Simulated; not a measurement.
# W2CO2 monolayer: from the cell to its phonons, part 2 of 2

Task: relax W2CO2 monolayer, then find its harmonic phonons.

DFT PBE, scalar-relativistic, plane waves, PAW; PAW set soft_1.

So far. Step 4 (Tight relaxation): The largest force component left is 4.7e-4 meV/Å, within the tolerances set.

**5. Zone-centre response**

The zone centre comes first: it holds the modes that light can see, as far as symmetry allows. No field response is asked, since the mesh shows no gap.

input.yaml

```yaml
crystal:
  lattice:
    - [3.1120564748, 0.0, 0.0]
    - [-1.5560282374, 2.6951199652, 0.0]
    - [0.0, 0.0, 32.6]
  atoms:
    - { symbol: C, position: [0.0, 0.0, 0.3067484663] }
    - { symbol: W, position: [0.3333333333, 0.6666666667, 0.3406406811] }
    - { symbol: W, position: [0.6666666667, 0.3333333333, 0.2728562514] }
    - { symbol: O, position: [0.6666666667, 0.3333333333, 0.3754383219] }
    - { symbol: O, position: [0.3333333333, 0.6666666667, 0.2380586107] }
  periodic: [true, true, false]
kpoints:
  mp_grid: { grid: [18, 18, 1] }
hamiltonian:
  xc: pbe
  pseudopotentials: { kind: paw, paw: { folder: soft_1 } }
scf:
  occupations: { method: methfessel_paxton, width: 0.2 }
output:
  eigenvalues: true
phonons:
  method: dfpt
```

Command:

```console
> dft run input.yaml --threads 4 --pin off --max-ram 16384MiB --backend cpu --events-out ev --progress --plain --runs-dir out
```

Numbers of over 12 decimals in the logs are rounded to 6 here.

What it wrote:

```text
Warning: crystal.symmetry: narrowed to the stabiliser of the run's FFT grids — unitary ops 12 → 6. A phonons.method: dfpt run fills in the rows of the dynamical matrix that it does not solve by its symmetry operations, which is exact only for operations that map its FFT grids onto themselves: filled in by any other, the frequencies could depend on the order in which like atoms are typed, or, by more than the grids' own error, on where the crystal sits among the grids' points. Excluded: 6 operations. The run can therefore solve more perturbations, solve them on more k-points, or both, and cost more. [rest of the remark cut]
[...]
Crystal: 5 atoms, lattice volume = 273.428 Å³
Basis set: ecut = 420 eV, 5317 PW (Γ), exchange–correlation on 48×48×450 points (8 copies of the dense FFT grid, shifted against one another)
Bands: 27, of which v1, the nominal top of the filled ones, is band 22 counted from 1 (21 counted from 0)
Symmetry: 12 space group operations
k-points: 91 of 324 (irreducible under 2 space group operations, time reversal used)
[...]
SCF iter   1: F=—  HF=-22162.522468 eV  |F-HF|=—  |Δ(HF+E_count)|=         —  Δρ=7.99e-2  dr2=2.13e1  ethr=3.10e-3  ⟨swp⟩=13.0  Hψ=19055  notcnv=0
[...]
SCF iter  11: F=-22156.991902 eV  HF=-22156.991902 eV  |F-HF|=2.18e-11  |Δ(HF+E_count)|=  3.64e-10  S|Δr|=    0.00e0  Δρ=2.74e-8  dr2=1.57e-12  ethr=1.00e-12  ⟨swp⟩=14.1  Hψ=25872  notcnv=0
SCF 1 converged in 11 iterations: F = -22156.991902 eV  dr2 = 1.57e-12
[...]
DFPT response loops at Γ: preconditioner auto → none (partly filled bands, converged f_vac=0.778); β = 0.50; Broyden in place of MSR1
SCF converged after 11 iterations
[...]
Free energy (F): -22156.991902 eV
[...]
Internal energy: -22156.991851 eV  (E = F + TS)
E sigma→0 (E₀):  -22156.991889 eV
Entropy (-TS):   -0.000051 eV (-0.010 meV/atom)
Fermi energy:    -5.872750 eV
[...]
--- Band table (eV; the first three rows and the last of 91) ---
  k-point 0: bands = [... 18 lower, -8.6872, -8.6872, -8.4310, -8.4310, -6.6435, -5.1659, -5.1659, -4.4194, ... 1 higher]
  k-point 1: bands = [... 18 lower, -9.0969, -8.7067, -8.1255, -8.0166, -6.6116, -5.1181, -5.1170, -4.3551, ... 1 higher]
  k-point 2: bands = [... 18 lower, -9.5532, -8.6365, -8.0217, -7.5429, -6.4423, -5.0051, -4.9593, -4.1630, ... 1 higher]
  k-point 90: bands = [... 18 lower, -10.4360, -9.8254, -7.3510, -6.5936, -5.2275, -4.1435, -3.9760, -3.5793, ... 1 higher]
--- Phonons (Γ-DFPT): 10 representative perturbations + reference, on 91 of 324 k-points (Σ response iterations 56) ---
  ASR residual: 5.552e-5 → 0.000e0 eV/Å²; symmetrization residual: 8.958e-6 eV/Å²
  The last average, over the group as it would stand without the narrowing to the FFT grids, took up to 1.295e-6 eV/Å² of the zone centre's force constants
  ASR residual per site (eV/Å²): 3.99e-5 5.55e-5 5.48e-5 1.76e-5 1.95e-5
  Γ frequencies (cm⁻¹): 0.00 0.00 0.00 122.88 122.88 218.28 315.82 315.82 341.98 341.98 516.83 535.58 639.50 777.51 777.51
  non-analytic LO–TO correction: not included (Born effective charges unavailable; polar crystals: no LO–TO splitting at Γ)
```

It took 4.6 min on 4 threads of Arm Neoverse V1, shared host; peak memory 2.3 GiB.

Reading the cycles: dr2 is the Hartree energy of the density residual (eV), the measure of convergence; HF is the Harris–Foulkes estimate of the energy, which meets the free energy F at convergence.

This step gave:

- sum-rule residual before enforcement: 5.55e-5 eV/Å²
- point group: -3m
- highest optical mode at the zone centre (no LO-TO term): 777.5 cm⁻¹
- lowest optical zone-centre mode: 122.9 cm⁻¹

Patterns of degenerate modes are one choice out of their space. The modes at Γ (shares of kinetic energy by element, %):

```csv
mode,frequency (cm⁻¹),symmetry,C %,W %,O %
1,0.0,acoustic,3,89,8
2,0.0,acoustic,3,89,8
3,0.0,acoustic,3,89,8
4,122.9,Eg,0,99,1
5,122.9,Eg,0,99,1
6,218.3,A1g,0,92,8
7,315.8,Eu,0,9,91
8,315.8,Eu,0,9,91
9,342.0,Eg,0,1,99
10,342.0,Eg,0,1,99
11,516.8,A2u,8,10,81
12,535.6,A1g,0,8,92
13,639.5,A2u,89,1,11
14,777.5,Eu,97,2,1
15,777.5,Eu,97,2,1
```

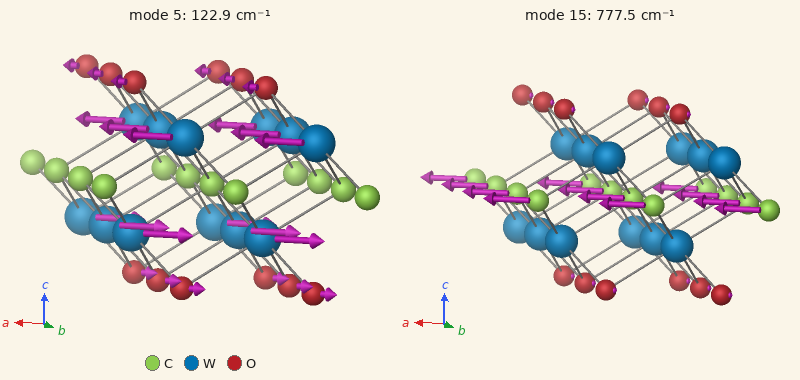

Displacement patterns of modes 5 and 15 at Γ; arrows are exaggerated. 2×3×1 cells are drawn. Some periodic images of atoms are drawn too.

Before it was imposed, the acoustic sum rule was missed by 5.6e-5 eV/Å². Small misses are needed for a sound result but don't prove that mesh and cutoff are converged. The lowest optical mode is real, 123 cm⁻¹.

**6. Phonons on a q mesh**

Stability and thermal properties need the whole zone. Linear response on a 4×4×1 q mesh gives force constants as far as a supercell of that size would.

Changes to input.yaml since step 5:

```diff
@@ -13,3 +13,3 @@
 kpoints:
-  mp_grid: { grid: [18, 18, 1] }
+  mp_grid: { grid: [20, 20, 1] }
 hamiltonian:
@@ -23 +23,10 @@
   method: dfpt
+  qmesh: [4, 4, 1]
+  temperatures: { t_max: 1000, t_step: 50 }
+  qpath:
+    path:
+      - [0.0, 0.0, 0.0]
+      - [0.5, 0.0, 0.0]
+      - [0.33333333, 0.33333333, 0.0]
+      - [0.0, 0.0, 0.0]
+    npoints: 10
```

What it wrote:

```text
[...]
Crystal: 5 atoms, lattice volume = 273.428 Å³
Basis set: ecut = 420 eV, 5317 PW (Γ), exchange–correlation on 48×48×450 points (8 copies of the dense FFT grid, shifted against one another)
Bands: 27, of which v1, the nominal top of the filled ones, is band 22 counted from 1 (21 counted from 0)
Symmetry: 12 space group operations
k-points: 44 of 400 (irreducible under 6 space group operations, time reversal used)
[...]
SCF iter   1: F=—  HF=-22162.524193 eV  |F-HF|=—  |Δ(HF+E_count)|=         —  Δρ=7.99e-2  dr2=2.13e1  ethr=3.10e-3  ⟨swp⟩=12.7  Hψ=9093  notcnv=0
[...]
SCF iter  12: F=-22156.991738 eV  HF=-22156.991738 eV  |F-HF|=6.55e-11  |Δ(HF+E_count)|=  3.49e-10  S|Δr|=    0.00e0  Δρ=2.25e-8  dr2=8.87e-13  ethr=1.00e-12  ⟨swp⟩=15.8  Hψ=10835  notcnv=0
SCF 1 converged in 12 iterations: F = -22156.991738 eV  dr2 = 8.87e-13
[...]
phonons: the bands overlap, so this run is a metal and interpolates without the dipole-dipole term. If the crystal is really an insulator or semiconductor, its LO-TO splitting is missing
NSCF: frozen V_eff on 44 k-points
[...]
DFPT response loops at q = (0, 0, 0) (fractional): preconditioner auto → none (partly filled bands, converged f_vac=0.778); β = 0.50; Broyden in place of MSR1
[...]
SCF converged after 12 iterations
[...]
Free energy (F): -22156.991738 eV
[...]
Internal energy: -22156.990636 eV  (E = F + TS)
E sigma→0 (E₀):  -22156.991462 eV
Entropy (-TS):   -0.001102 eV (-0.220 meV/atom)
Fermi energy:    -5.874255 eV
[...]
--- Band table (eV; the first three rows and the last of 44) ---
  k-point 0: bands = [... 18 lower, -8.6882, -8.6882, -8.4338, -8.4338, -6.6458, -5.1688, -5.1688, -4.4216, ... 1 higher]
  k-point 1: bands = [... 18 lower, -9.0497, -8.7182, -8.1541, -8.0686, -6.6215, -5.1303, -5.1286, -4.3695, ... 1 higher]
  k-point 2: bands = [... 18 lower, -9.4705, -8.6400, -8.0249, -7.6349, -6.4922, -5.0321, -5.0041, -4.2141, ... 1 higher]
  k-point 43: bands = [... 18 lower, -10.5567, -10.2493, -6.7750, -6.3542, -6.3468, -4.0509, -3.9970, -3.3346, ... 1 higher]
--- Phonons (Γ-DFPT): 10 representative perturbations + reference (Σ response iterations 54) ---
  ASR residual: 3.399e-5 → 0.000e0 eV/Å²; symmetrization residual: 5.059e-6 eV/Å²
[...]
ASR residual per site (eV/Å²): 7.72e-6 1.09e-5 1.33e-5 3.40e-5 3.13e-5
[...]
--- Phonons (arbitrary-q DFPT): 4 irreducible q on the 4×4×1 mesh ---
  q = [0.0000, 0.0000, 0.0000] (star 1, of the zone-centre solve; hermiticity 3.15e-7, symmetrization 4.74e-13, taken by the last average 1.07e-7): -0.00 -0.00 0.00 129.29 129.29 218.63 315.61 315.61 348.66 348.66 517.05 534.32 637.04 777.78 777.78
  q = [0.0000, 0.2500, 0.0000] (star 6, 15 solved perturbations on 210 of 400 k-point pairs; hermiticity 3.05e-7, symmetrization 9.08e-11, taken by the last average 2.01e-7): -52.33 -48.88 67.58 105.40 116.61 186.25 317.45 329.58 353.83 387.78 485.84 504.69 645.89 778.84 782.13
[...]
q = [0.2500, 0.2500, 0.0000] (star 6, 10 solved perturbations in 3050 linear systems a pass and spin channel, the states on 400 of 400 k-point pairs; hermiticity 1.76e-7, symmetrization 6.34e-11, taken by the last average 3.23e-7): -127.78 -46.65 64.11 114.30 138.54 200.04 319.75 364.03 375.47 382.23 468.78 473.78 639.88 767.04 787.84
  sum rule: each row above includes the acoustic sum rule's correction from the zone centre's row sums; it moved no ω² by more than (0.76 cm⁻¹)²
  mesh force constants: q→R imaginary residual 5.79e-18; ASR residual 3.399e-5 → 0.000e0 eV/Å²; symmetrization residual 2.842e-14 eV/Å²
  interpolated dispersion: 31 rows × 15 modes
  density of states and harmonic sums: on the 24×24×1 q-mesh, interpolated from the force constants of a 4×4×1 supercell (no non-analytic term)
  largest difference from the sums on the solved wave vectors: F 1.05e-1 eV, S 1.34e-4 and C_V 2.93e-5 eV/K
  zero-point energy: 0.315590 eV/cell   skipped modes (ω ≤ 0): 107, of them read as no rigid motion or as one in doubt: 104 (1.719e0 modes/cell left out, lowest -127.78 cm⁻¹)   left out of the sums: 1.15e-1 of the cell's modes: C_V's classical limit lies that fraction below 3 k_B per atom; for a crystal, a wire or a layer, F and S can be off by more, and a phonons.interpolated_qmesh denser along its periods is the remedy for the sampling
```

Run time: 39 min. Hardware: 4 threads; peak memory 5.5 GiB; 2.5 h of CPU time.

This step gave:

| Property | Result |
| --- | --- |
| sum-rule residual before enforcement | 3.40e-5 eV/Å² |
| lowest frequency on the path | -128.4 cm⁻¹ |
| highest frequency on the path or at a solved wavevector | 788.4 cm⁻¹ |
| highest optical mode at the zone centre (no LO-TO term) | 777.8 cm⁻¹ |
| lowest optical zone-centre mode | 129.3 cm⁻¹ |
| lowest mode on the q mesh (acoustic modes at Γ apart) | -127.8 cm⁻¹ |

Frequencies (cm⁻¹) solved at each irreducible wavevector; negative means imaginary. Frequencies by wavevector, by row:

```csv
q in reciprocal lattice units,star,mode 1,mode 2,mode 3,mode 4,mode 13,mode 14,mode 15
0 0 0,1,0,0,0,129.3,637,777.8,777.8
0 0.25 0,6,-52.3,-48.9,67.6,105.4,645.9,778.8,782.1
0 -0.5 0,3,-89.4,-84.8,90.5,119.4,647.8,763.1,770.8
0.25 0.25 0,6,-127.8,-46.6,64.1,114.3,639.9,767,787.8
```

Interpolated from a 4×4×1 q mesh. The phonon branches at the labelled points (cm⁻¹):

```csv
point,branch 1,branch 2,branch 3,branch 4,branch 12,branch 13,branch 14,branch 15
Γ,0,0,0,129,534,637,778,778
M,-89,-85,90,119,477,648,763,771
K,-75,-75,-70,136,466,634,779,779
Γ,0,0,0,129,534,637,778,778
```

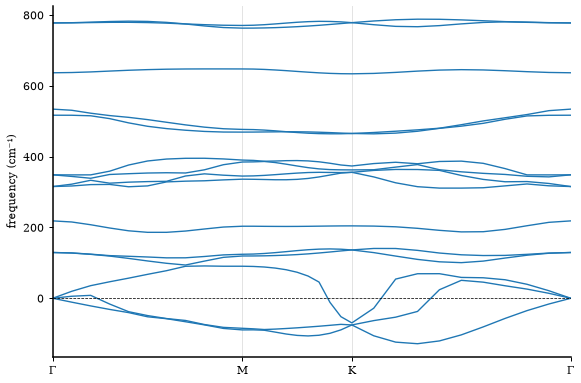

Phonon branches along the path.

The phonon density of states has structure finer than the step of the table below, so its rows give means over 50 cm⁻¹, whole bins alone (the curve runs from -125 to 795 cm⁻¹). Peaks (cm⁻¹: height): 125.0: 0.0661, 325.0: 0.0447, 355.0: 0.0756, 385.0: 0.0585, 475.0: 0.0727, 645.0: 0.0813, 775.0: 0.0805.

Tetrahedra on a 24×24×1 mesh, mean over bins of 10 cm-1. Interpolated from a 4×4×1 q mesh. Table of phonon density of states by wavenumber; means over each step:

```csv
wavenumber (cm⁻¹),phonon density of states (1/cm⁻¹/cell)
-100,0.0169
-50,0.0141
0,0.00629
50,0.0143
100,0.0347
150,0.0128
200,0.0200
250,0
300,0.0125
350,0.0471
400,0.0204
450,0.0143
500,0.0252
550,5.7e-4
600,0
650,0.02
700,0
750,0.0170
```

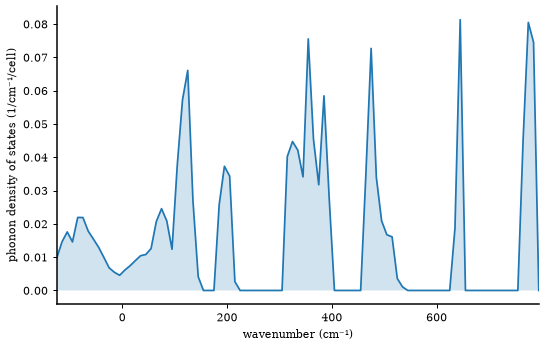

Phonon density of states against wavenumber.

The partial phonon density of states has structure finer than the step of the table below, so its rows give means over 100 cm⁻¹, whole bins alone (the curve runs from -138 to 822 cm⁻¹). Peaks (cm⁻¹: height): C 646.8: 0.0444, 779.6: 0.0752; O 356.8: 0.0613, 387.0: 0.0460, 471.6: 0.0532; W -78.1: 0.0194, 121.2: 0.0606, 193.7: 0.0364.

Phonopy on the run's constants, 21x21x1 mesh, Gaussian sigma 6.9 cm-1. Interpolated from a 4×4×1 q mesh. The partial phonon density of states by wavenumber; means over each step; values in 1/cm⁻¹/cell:

```csv
wavenumber (cm⁻¹),C,O,W
0,2.8e-4,4.8e-4,0.00763
100,2.1e-4,6.7e-4,0.0273
200,3.0e-6,3.9e-4,0.00977
300,2.7e-4,0.0163,6.5e-4
400,1.8e-4,0.0224,3.6e-4
500,1.6e-4,0.0182,0.00153
600,0.00708,3.9e-4,2.4e-4
700,0.00218,1.1e-4,7.2e-5
```

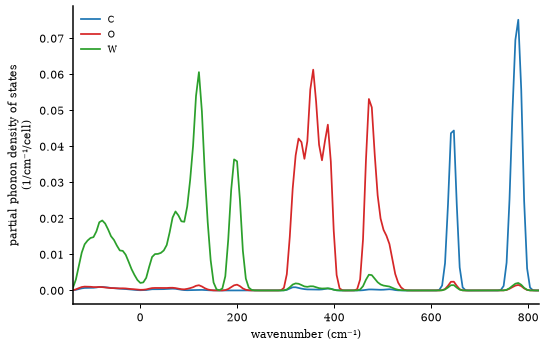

Partial phonon density of states against wavenumber.

Symmetry leaves 4 wavevectors to solve. The lowest mode among them, the acoustic zeros apart, lies at q = (0.25, 0.25, 0) and is imaginary, 127.8i cm⁻¹, so the energy falls along it.

**7. Another isotope, element C, natural mass 12.011 amu**

An isotope changes the mass and not the force constants, so no new electronic calculation is needed; the shifts show which modes move this element.

The same force constants with the mass of C changed from 12.011 to 13.003 u (phonopy, no LO-TO term). Both lists are sorted by frequency; levels can cross, so a row need not hold one and the same mode. Modes under 3 cm⁻¹ are left out. Isotope shifts, by row, the first 40 of 57 rows:

```csv
q,rank,natural mass (cm⁻¹),changed mass (cm⁻¹)
0 0 0,4,129.3,129.3
0 0 0,5,129.3,129.3
0 0 0,6,218.6,218.6
0 0 0,7,315.6,315.6
0 0 0,8,315.6,315.6
0 0 0,9,348.7,348.7
0 0 0,10,348.7,348.7
0 0 0,11,517,515
0 0 0,12,534.3,534.3
0 0 0,13,637,615.4
0 0 0,14,777.8,748.5
0 0 0,15,777.8,748.5
0 0.25 0,1,-52.33,-52.25
0 0.25 0,2,-48.88,-48.82
0 0.25 0,3,67.58,67.5
0 0.25 0,4,105.4,105.4
0 0.25 0,5,116.6,116.6
0 0.25 0,6,186.2,186.2
0 0.25 0,7,317.4,316.9
0 0.25 0,8,329.6,329.5
0 0.25 0,9,353.8,353.8
0 0.25 0,10,387.8,387.7
0 0.25 0,11,485.8,485.5
0 0.25 0,12,504.7,504.6
0 0.25 0,13,645.9,623
0 0.25 0,14,778.8,749.7
0 0.25 0,15,782.1,753.3
0 -0.5 0,1,-89.43,-89.21
0 -0.5 0,2,-84.81,-84.67
0 -0.5 0,3,90.48,90.48
0 -0.5 0,4,119.4,119.4
0 -0.5 0,5,124.3,124.3
0 -0.5 0,6,203.6,203.6
0 -0.5 0,7,336.4,336.4
0 -0.5 0,8,345.2,345.1
0 -0.5 0,9,384.9,384.6
0 -0.5 0,10,390.4,390.4
0 -0.5 0,11,469.4,469.2
0 -0.5 0,12,477,477
0 -0.5 0,13,647.8,624.3
```

A mode of this element alone would shift by -3.89 %. The highest zone-centre frequency without the field goes from 777.8 to 748.5 cm⁻¹ (-3.8 %). The product of the frequency ratios over all optical modes at Γ is 0.891; the product rule, (m/m′)^(3k/2) (M′/M)^(3/2) with k = 1 such atoms and M the mass of the cell, gives 0.891.

**8. Another isotope, element O, natural mass 15.999 amu**

The same for O, from 16.00 to 18.00 u.

A mode of this element alone would shift by -5.72 %. The highest zone-centre frequency without the field goes from 777.8 to 777.3 cm⁻¹ (-0.1 %). The product of the frequency ratios over all optical modes at Γ is 0.713; the product rule, (m/m′)^(3k/2) (M′/M)^(3/2) with k = 2 such atoms and M the mass of the cell, gives 0.713.

**9. Another isotope, element W, natural mass 183.84 amu**

The same for W, from 183.84 to 185.95 u.

A mode of this element alone would shift by -0.57 %. The highest zone-centre frequency without the field goes from 777.8 to 777.7 cm⁻¹ (-0.0 %). The product of the frequency ratios over all optical modes at Γ is 0.981; the product rule, (m/m′)^(3k/2) (M′/M)^(3/2) with k = 2 such atoms and M the mass of the cell, gives 0.981.

**10. Summary of results**

```json
{
  "space group after relaxation (within 0.01 Å)": "P-3m1",
  "area per atom": "1.68 Å²",
  "electronic character": "no gap on this mesh",
  "highest optical mode at the zone centre (no LO-TO term)": "778 cm⁻¹",
  "lowest optical zone-centre mode": "123 cm⁻¹",
  "lowest mode on the q mesh (acoustic modes at Γ apart)": "-128 cm⁻¹",
  "highest frequency on the path or at a solved wavevector": "788 cm⁻¹",
  "imaginary modes on the 4×4×1 q mesh": "yes"
}
```

Modes are clearly imaginary (beyond 10i cm⁻¹) at 3 of the 4 irreducible wavevectors, most at q = (0.25, 0.25, 0) (127.8i cm⁻¹), so this structure is not a minimum of the energy. The optical modes at Γ span 123 to 778 cm⁻¹. The highest mode in this list at Γ, 777.5 cm⁻¹, is mostly motion of C (97 % of the kinetic energy). With no gap, or one that is small against the smearing, the frequencies hang on the k mesh and the smearing, most of all near Kohn anomalies. In a sheet or slab the interpolated bending branch near Γ is rough, since the rotational sum rule isn't imposed. Spin-orbit coupling is left out, which can matter for the heavy elements here. The starting cell was built on a prototype and not taken from a measurement. These are harmonic frequencies at zero temperature: anharmonic shifts, linewidths and thermal expansion are left out.

[Logs are printed without paths, hosts, clocks, repeated set-up lines and the standing remarks that a program may print on its own settings, such as how far it seeks lower states.]

[Hosts, paths, dates, database ids (printed as entryN), source tags and the programs' standing remarks are cut or masked in the printed files.]
